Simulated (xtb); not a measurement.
**Molecular dynamics, with input and output: CH₅OSi**

CH₅OSi, multiplicity 2, SMILES OC[SiH2], computed with GFN1-xTB (xtb 6.7.1).

The geometry was optimised with GFN1-xTB.

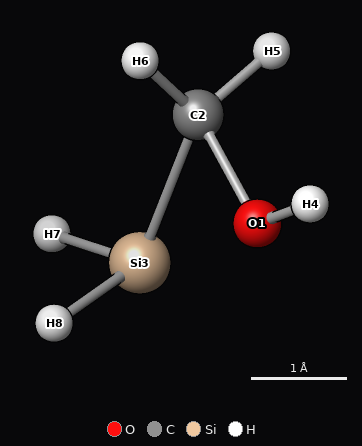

The starting structure (ball-and-stick view, seen at a tilt; atoms are numbered from 1 in the order of the input). Bond lengths as drawn: C–H 1.10 Å, C–O 1.47 Å, C–Si 1.91 Å, H–O 0.96 Å and H–Si 1.46 to 1.49 Å.

## The input (geom.xyz)
```
8
start
O     -0.720463     0.175274    -0.933295
C     -0.289870     0.570793     0.417437
Si     0.422516    -1.176554     0.126240
H     -1.231408     0.825365    -1.425784
H     -1.165298     0.775296     1.043377
H      0.307228     1.489833     0.361825
H      1.210954    -1.690583     1.280177
H      1.466352    -0.969425    -0.869977
```

## File detailed.inp
```
$md
   temp=200
   time=0.2
   step=2
   dump=20
   hmass=1
   shake=0
   nvt=false
$end
```

Machine: 1 thread of Intel Xeon @ 2.70GHz, 189 GiB of memory available, shared host.

Launched with:
```bash
xtb geom.xyz --input detailed.inp -u 1 --gfn 1 --md -P 1 | tee run.log
```

## The program's output
```
* xtb version 6.7.1
   ID    Z sym.   atoms
    1    8 O      1
    2    6 C      2
    3   14 Si     3
    4    1 H      4-8

           -------------------------------------------------
          |                Calculation Setup                |
           -------------------------------------------------

          program call               : xtb geom.xyz --input detailed.inp -u 1 --gfn 1 --md -P 1
          coordinate file            : geom.xyz
          omp threads                :                     1

           -------------------------------------------------
          |                 G F N 1 - x T B                 |
           -------------------------------------------------

      * Hamiltonian:
        H0-scaling (s, p, d)           1.850000    2.250000    2.000000
        zeta-weighting                 0.000000
      * Dispersion:
        s8                             2.400000
        a1                             0.630000
        a2                             5.000000
        s9                             0.000000
      * Repulsion:
        kExp                           1.500000
        rExp                           1.000000
      * Coulomb:
        alpha                          2.000000
        third order                    atomic
        anisotropic                    false
      * Halogen bond correction:
        rad-scale                      1.300000
        damping                        0.440000

          ...................................................
          :                      SETUP                      :
          :.................................................:
          :  # basis functions                  28          :
          :  # atomic orbitals                  27          :
          :  # shells                           17          :
          :  # electrons                        19          :
          :  # halogen bonds                     0          :
          :  max. iterations                   250          :
          :  Hamiltonian                  GFN1-xTB          :
          :  restarted?                      false          :
          :  GBSA solvation                  false          :
          :  PC potential                    false          :
          :  electronic temp.          300.0000000     K    :
          :  accuracy                    1.0000000          :
          :  -> integral cutoff          0.2500000E+02      :
          :  -> integral neglect         0.1000000E-07      :
          :  -> SCF convergence          0.1000000E-05 Eh   :
          :  -> wf. convergence          0.2000000E-04 e    :
          :  Broyden damping             0.4000000          :
          :  net charge                          0          :
          :  unpaired electrons                  1          :
          ...................................................

 iter      E             dE          RMSdq      gap      omega  full diag
   1    -11.3271945 -0.113272E+02  0.622E+00    3.76       0.0  T
   2    -11.3499673 -0.227728E-01  0.377E+00    3.58       1.0  T
   3    -11.3506034 -0.636089E-03  0.563E-01    3.51       1.0  T
   4    -11.3508817 -0.278348E-03  0.108E-01    3.52       1.0  T
   5    -11.3509059 -0.241267E-04  0.195E-02    3.53       1.8  T
   6    -11.3509068 -0.931212E-06  0.309E-03    3.53      11.4  T
   7    -11.3509068 -0.232693E-07  0.481E-04    3.53      73.5  T
   8    -11.3509068 -0.916494E-09  0.178E-04    3.53     198.8  T
   9    -11.3509068 -0.890577E-10  0.450E-05    3.53     786.1  T

   *** convergence criteria satisfied after 9 iterations ***

         #    Occupation            Energy/Eh            Energy/eV
      -------------------------------------------------------------
         1        2.0000           -0.7964262             -21.6719
       ...           ...                  ...                  ...
         4        2.0000           -0.5791568             -15.7597
         5        2.0000           -0.5734597             -15.6046
         6        2.0000           -0.5410913             -14.7238
         7        2.0000           -0.4772252             -12.9860
         8        2.0000           -0.4417134             -12.0196
         9        2.0000           -0.4243784             -11.5479
        10        1.0000           -0.3085525              -8.3961 (HOMO)
        11                         -0.1786495              -4.8613 (LUMO)
        12                         -0.1324358              -3.6038
        13                         -0.1152772              -3.1369
        14                         -0.0994139              -2.7052
        15                         -0.0837690              -2.2795
       ...                                ...                  ...
        27                          1.5329374              41.7134
      -------------------------------------------------------------
                  HL-Gap            0.1299030 Eh            3.5348 eV
             Fermi-level           -0.3050332 Eh           -8.3004 eV

 SCC (total)                   0 d,  0 h,  0 min,  0.010 sec
 SCC setup                      ...        0 min,  0.000 sec (  1.281%)
 Dispersion                     ...        0 min,  0.000 sec (  0.504%)
 classical contributions        ...        0 min,  0.000 sec (  0.184%)
 integral evaluation            ...        0 min,  0.002 sec ( 24.673%)
 iterations                     ...        0 min,  0.003 sec ( 26.230%)
 molecular gradient             ...        0 min,  0.004 sec ( 44.916%)
 printout                       ...        0 min,  0.000 sec (  2.109%)

         :::::::::::::::::::::::::::::::::::::::::::::::::::::
         ::                     SUMMARY                     ::
         :::::::::::::::::::::::::::::::::::::::::::::::::::::
         :: total energy             -11.270368634688 Eh    ::
         :: gradient norm              0.000042926654 Eh/a0 ::
         :: HOMO-LUMO gap              3.534840310915 eV    ::
         ::.................................................::
         :: SCC energy               -11.350906808873 Eh    ::
         :: -> electrostatic           0.032132678706 Eh    ::
         :: repulsion energy           0.082365993955 Eh    ::
         :: dispersion energy         -0.001827819770 Eh    ::
         :: halogen bond corr.         0.000000000000 Eh    ::
         :: add. restraining           0.000000000000 Eh    ::
         :: total charge               0.000000000000 e     ::
         :::::::::::::::::::::::::::::::::::::::::::::::::::::

           -------------------------------------------------
          |                Property Printout                |
           -------------------------------------------------

    * Orbital Energies and Occupations

         #    Occupation            Energy/Eh            Energy/eV
      -------------------------------------------------------------
         1        2.0000           -0.7964262             -21.6719
         2        2.0000           -0.6686080             -18.1937
         3        2.0000           -0.6241084             -16.9829
         4        2.0000           -0.5791568             -15.7597
         5        2.0000           -0.5734597             -15.6046
         6        2.0000           -0.5410913             -14.7238
         7        2.0000           -0.4772252             -12.9860
         8        2.0000           -0.4417134             -12.0196
         9        2.0000           -0.4243784             -11.5479
        10        1.0000           -0.3085525              -8.3961 (HOMO)
        11                         -0.1786495              -4.8613 (LUMO)
        12                         -0.1324358              -3.6038
        13                         -0.1152772              -3.1369
        14                         -0.0994139              -2.7052
        15                         -0.0837690              -2.2795
        16                         -0.0591158              -1.6086
        17                         -0.0390521              -1.0627
        18                         -0.0182903              -0.4977
        19                          0.0113092               0.3077
        20                          0.0284897               0.7752
        21                          0.0901414               2.4529
       ...                                ...                  ...
        27                          1.5329374              41.7134
      -------------------------------------------------------------
                  HL-Gap            0.1299030 Eh            3.5348 eV
             Fermi-level           -0.3050332 Eh           -8.3004 eV

  Mulliken/CM5 charges         n(s)   n(p)   n(d)
     1O    -0.47374 -0.68318   1.671  4.802  0.000
     2C     0.07231  0.02452   1.019  2.908  0.000
     3Si    0.17232 -0.03374   1.368  1.890  0.570
     4H     0.35408  0.52602   0.646  0.000  0.000
     5H     0.01208  0.07302   0.988  0.000  0.000
     6H     0.01718  0.07790   0.983  0.000  0.000
     7H    -0.08973 -0.01007   1.090  0.000  0.000
     8H    -0.06451  0.02553   1.065  0.000  0.000

Wiberg/Mayer (AO) data.
largest (>0.10) Wiberg bond orders for each atom

 ---------------------------------------------------------------------------
     #   Z sym  total        # sym  WBO       # sym  WBO       # sym  WBO
 ---------------------------------------------------------------------------
     1   8 O    2.196 --     4 H    0.844     2 C    0.837     3 Si   0.485
     2   6 C    3.740 --     5 H    0.970     6 H    0.967     3 Si   0.918
                             1 O    0.837
     3  14 Si   3.383 --     8 H    0.961     7 H    0.948     2 C    0.918
                             1 O    0.485
     4   1 H    0.884 --     1 O    0.844
     5   1 H    1.015 --     2 C    0.970
     6   1 H    1.008 --     2 C    0.967
     7   1 H    1.000 --     3 Si   0.948
     8   1 H    1.007 --     3 Si   0.961
 ---------------------------------------------------------------------------

Topologies differ in total number of bonds
Writing topology from bond orders to xtbtopo.mol

 dipole moment from electron density (au)
     X       Y       Z
  -0.8969   1.1381  -0.4199  total (Debye):    3.835

           -------------------------------------------------
          | TOTAL ENERGY              -11.270368634688 Eh   |
          | GRADIENT NORM               0.000042926654 Eh/α |
          | HOMO-LUMO GAP               3.534840310915 eV   |
           -------------------------------------------------
           -------------------------------------------------
          |               Molecular Dynamics                |
           -------------------------------------------------
 trajectories on xtb.trj or xtb.trj.<n>

 MD time /ps        :    0.20
 dt /fs             :    2.00
 SCC accuracy       :    2.00
 temperature /K     :  200.00
 max steps          :   100
 block length (av.) :  2500
 dumpstep(trj) /fs  :   20.00    10
 dumpstep(coords)/fs: 1000.00   500
 H atoms mass (amu) :     1
 # deg. of freedom  :    24
 SHAKE off
         time (ps)    <Epot>      Ekin   <T>   T     Etot       error
      0    0.00      0.00000   0.0437    0.    0.   -11.22667   -0.0000
 average properties
 Epot               :  -11.136903141325684
 Epot (accurate SCC):  -11.248369359322819
 Ekin               :   1.9117140250965160E-002
 Etot               :  -11.117786001074720
 T                  :   503.06009390869383
 normal exit of md()

------------------------------------------------------------------------
------------------------------------------------------------------------
 total:
 *  cpu-time:     0 d,  0 h,  0 min,  0.881 sec
 * ratio c/w:     1.000 speedup
 SCF:
 *  cpu-time:     0 d,  0 h,  0 min,  0.010 sec
 * ratio c/w:     1.000 speedup
 MD:
 *  cpu-time:     0 d,  0 h,  0 min,  0.862 sec
 * ratio c/w:     1.000 speedup
```

## Standard error
```
normal termination of xtb
```

## Trajectory as extended XYZ (Å, eV, eV/Å), 10 frames, from step=0 to step=9
```
8
Properties=species:S:1:pos:R:3 step=0 time_fs=0.0 energy=-306.68235
O    -0.7205    0.1753   -0.9333
C    -0.2899    0.5708    0.4174
Si    0.4225   -1.1765    0.1262
H    -1.2314    0.8254   -1.4258
H    -1.1653    0.7753    1.0434
H     0.3072    1.4898    0.3618
H     1.2109   -1.6906    1.2802
H     1.4664   -0.9694   -0.8700
8
Properties=species:S:1:pos:R:3 step=1 time_fs=20.0 energy=-305.83206
O    -0.7821    0.1127   -0.9050
C    -0.2731    0.6367    0.4357
Si    0.4498   -1.1740    0.0847
H    -0.9021    0.6384   -1.7067
H    -0.9671    1.0563    1.0947
H     0.4675    1.2882    0.3113
H     0.7660   -2.0762    1.1026
H     1.7810   -0.5854   -0.1636
8
Properties=species:S:1:pos:R:3 step=2 time_fs=40.0 energy=-306.00093
O    -0.7909    0.0968   -0.8803
C    -0.2258    0.5754    0.4168
Si    0.4489   -1.1389    0.0691
H    -0.6717    0.8904   -1.4467
H    -1.0882    0.7433    1.0021
H     0.1436    1.4977    0.2252
H     0.4766   -1.6958    1.4192
H     1.8817   -1.1100   -0.2919
8
Properties=species:S:1:pos:R:3 step=3 time_fs=60.0 energy=-306.33376
O    -0.7401    0.1807   -0.9561
C    -0.2480    0.5883    0.4296
Si    0.4401   -1.1826    0.1195
H    -1.3254    0.5789   -1.5945
H    -1.1795    0.6825    0.9661
H     0.2060    1.5711    0.4337
H     1.1049   -1.8096    1.4179
H     1.6379   -0.9659   -0.6722
8
Properties=species:S:1:pos:R:3 step=4 time_fs=80.0 energy=-306.06710
O    -0.6426    0.2607   -1.0072
C    -0.3620    0.5306    0.3833
Si    0.4306   -1.2015    0.1766
H    -1.6131    0.3264   -0.9873
H    -1.1920    0.9273    0.9775
H     0.4893    1.3490    0.3542
H     1.6899   -1.7005    1.0351
H     1.1473   -0.9019   -1.0586
8
Properties=species:S:1:pos:R:3 step=5 time_fs=100.0 energy=-305.88678
O    -0.7119    0.3799   -1.0582
C    -0.2989    0.5049    0.3959
Si    0.4574   -1.2297    0.1805
H    -1.6257    0.0145   -1.0728
H    -1.0805    0.5065    1.2171
H     0.2383    1.5978    0.3522
H     1.3466   -1.2927    1.3786
H     1.2379   -1.6312   -1.0006
8
Properties=species:S:1:pos:R:3 step=6 time_fs=120.0 energy=-306.06746
O    -0.7805    0.3913   -1.0385
C    -0.2743    0.5167    0.3119
Si    0.4815   -1.2600    0.2170
H    -1.7146    0.3611   -1.1908
H    -1.2321    0.6904    0.9426
H     0.4160    1.5232    0.4259
H     1.2832   -1.7604    1.2267
H     1.4909   -1.0929   -0.8597
8
Properties=species:S:1:pos:R:3 step=7 time_fs=140.0 energy=-306.19983
O    -0.7841    0.3153   -1.0257
C    -0.2843    0.5089    0.3491
Si    0.4759   -1.2402    0.1870
H    -1.5947    0.8398   -1.1826
H    -1.1961    0.9910    0.7963
H     0.5667    1.2192    0.4636
H     1.2572   -1.7916    1.3457
H     1.5469   -0.7833   -0.6873
8
Properties=species:S:1:pos:R:3 step=8 time_fs=160.0 energy=-305.92701
O    -0.7134    0.1840   -0.9577
C    -0.2853    0.5864    0.4264
Si    0.4332   -1.1857    0.1154
H    -1.0071    0.9070   -1.5109
H    -1.0020    0.5208    1.2491
H     0.0547    1.4955    0.3008
H     1.0892   -1.4995    1.5476
H     1.5239   -1.3112   -0.8561
8
Properties=species:S:1:pos:R:3 step=9 time_fs=180.0 energy=-306.20317
O    -0.6645    0.0721   -0.8987
C    -0.2940    0.6017    0.4605
Si    0.3865   -1.1245    0.0977
H    -0.5017    0.6207   -1.6705
H    -1.1424    0.7468    1.0829
H     0.2245    1.4722    0.3403
H     1.3356   -1.8982    1.1076
H     1.3781   -0.9394   -0.9849
```

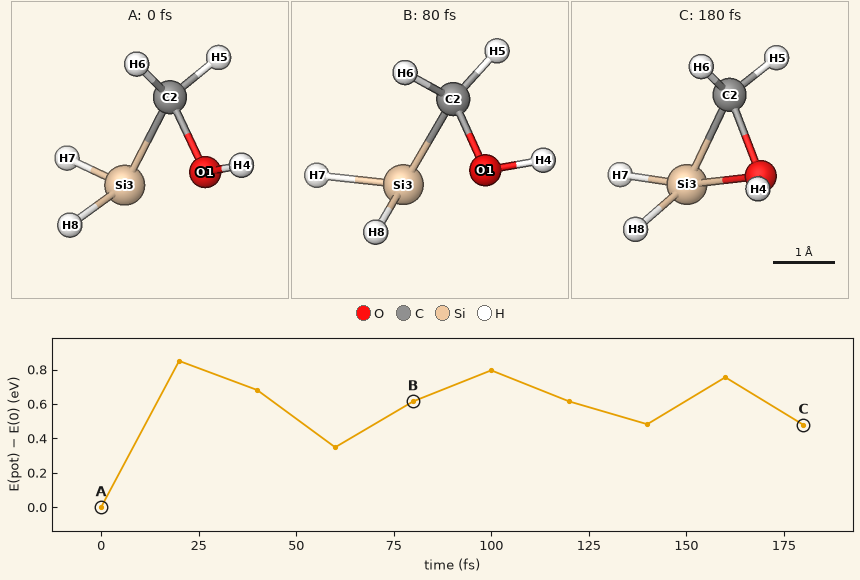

Frames of the molecular dynamics (ball-and-stick, seen at a tilt) above the curves, on which the letters mark them. The trajectory kept here has 10 frames over 180 fs. The potential energy ends 0.479 eV above its first value. After an unweighted best fit of the last frame on the first, the root-mean-square displacement is 0.28 Å, and H4 has moved furthest (0.59 Å).

## Results in brief

- outcome: finished
- trajectory: 10 frames kept, 180 fs
- electrons treated: 19
- potential energy (first step): −11.270369 hartree
- dispersion energy (first step): −0.001828 hartree
- basis functions (first step): 28
- wall time: 0.92 s
- peak memory: 0.072 GiB

Settings chosen away from the usual ones: method = gfn1-xtb; task = md; geo = {"prev": "A"}; x = {"md_temperature": 200, "md_time": 0.2, "time_step": 2, "md_dump": 20, "hydrogen_mass": 1, "shake": 0, "nvt": "false"}. These settings are looser than, or depart from, a standard set-up, so the numbers are not reference values for this system. The record of the run, not the program, notes: no spin polarisation: high-spin states lie too high. So short a trajectory is not equilibrated.
